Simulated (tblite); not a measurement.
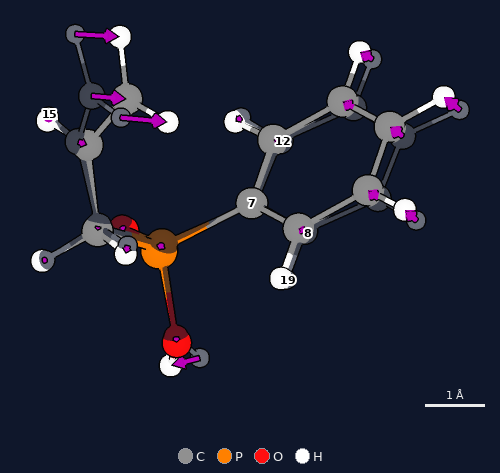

A relaxation of C9H11O2P. The starting structure is drawn faded, the final one solid; purple arrows show the displacements, at their true length. The two geometries are superimposed by the best rigid fit.

A ball-and-stick model, seen from a free direction.

The calculation used GFN2-xTB geometry optimisation, gas phase (tblite). 

Question: What did the optimiser do to the structure, and how much energy did it gain?

Answer: After 123 geometry steps the energy has fallen by 30.8 kJ/mol. The atom that moves furthest after the best rigid fit is an H atom (0.92 Å). Largest moves by element: H 0.92 Å, C 0.66 Å, P 0.14 Å, O 0.10 Å. Some distances before and after: O–P 1.522 → 1.467 Å, C–P 1.761 → 1.815 Å, C–P 1.806 → 1.843 Å, C–H 1.100 → 1.076 Å. Among the angles between lasting bonds that change: C–P–C 111.7° → 105.3°, C–C–P 110.3° → 106.1°, P–O–H 111.7° → 107.6°. Groups turn about O–P by about 35°. Cost: 2.9 s on 1 thread of Intel(R) Xeon(R) Platinum 8259CL CPU @ 2.50GHz (shared host).
